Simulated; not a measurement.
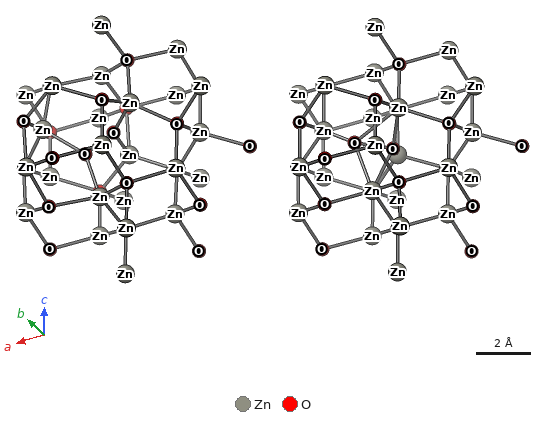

Two geometries of a defect cell of composition Zn48O49 (cell charge −1), drawn at one scale. One is the start of a relaxation, the other its converged end. Style: ball-and-stick. Shown: the atoms within 5.0 Å of the atom that moves most (axes of the cell of the calculation (origin shifted)), from a free direction.

Theory: DFT, PBEsol, PAW, plane waves. Set-up: plane-wave cutoff 420 eV; k-point mesh 1 × 1 × 1; mesh shifted by (0.25, 0.25, 0.25); collinear spin; atoms relaxed in a fixed cell; force threshold 0.03 eV/Å; at most 80 steps.

> Which geometry has the lower energy?

The left one is the relaxed one. The atom that moves furthest is an O atom (0.67 Å roughly along [1 1 3]). By element the largest moves are O 0.67 Å, Zn 0.34 Å. The cell stays as it was. Among the contacts that change: O–Zn 2.157 → 2.898 Å, O–Zn 1.320 → 1.929 Å, O–Zn 2.272 → 2.698 Å, O–Zn 1.543 → 1.935 Å. Bond angles that change, for instance: Zn–O–O 70.4° → 116.9°, Zn–O–O 145.6° → 101.9°, O–Zn–O 112.8° → 89.7°. The energy falls by 9.183 eV per cell of the calculation in 8 geometry steps. The largest force component goes from 30 to 0.013 eV/Å. The program noted that the starting moments weren't kept. The run took 12 s on 1 × NVIDIA GB200 with 8 threads of Arm Neoverse-V2, peak memory 2.1 GiB.

Limits of the set-up: the cell is charged, on a uniform background, and energies carry no finite-size correction.
